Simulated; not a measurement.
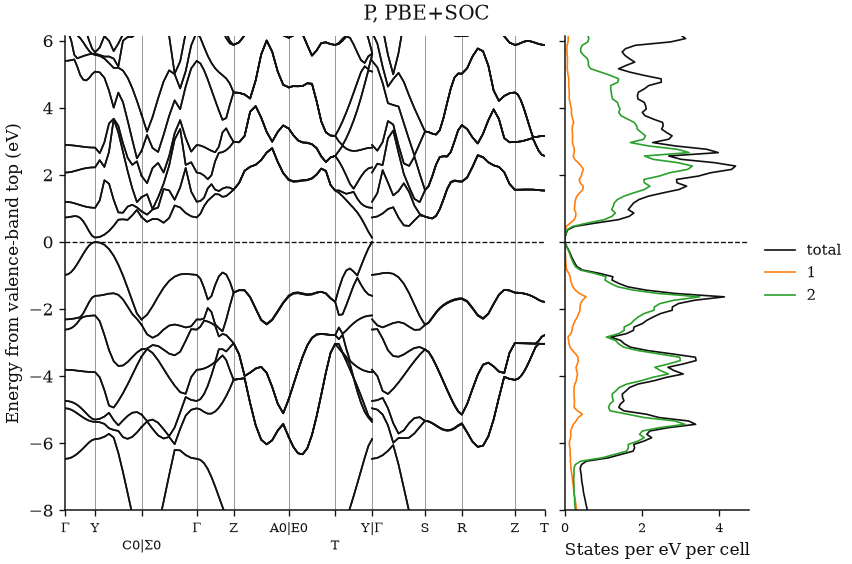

Band structure and density of states. Energies are counted from the top of the valence band. The partial curves are projected on Löwdin-orthogonalised atomic shells.

System: P, space group Cmce (No. 64), 4 atoms in the cell, black type.

Computed with an electronic-structure code: DFT PBE, spin-orbit coupling, plane waves, PAW, 14×14×10 k mesh, 600 eV cutoff, Gaussian smearing of 0.05 eV.

Q: Assign each number in the legend. The candidates: P 3p, P 3s.

A: 1 is P 3s; 2 is P 3p.

Q: Is there a gap? Give its size, its kind and where the band edges lie.

A: The material is gapped. The gap along this path is 0.13 eV and direct: both edges lie at Y.
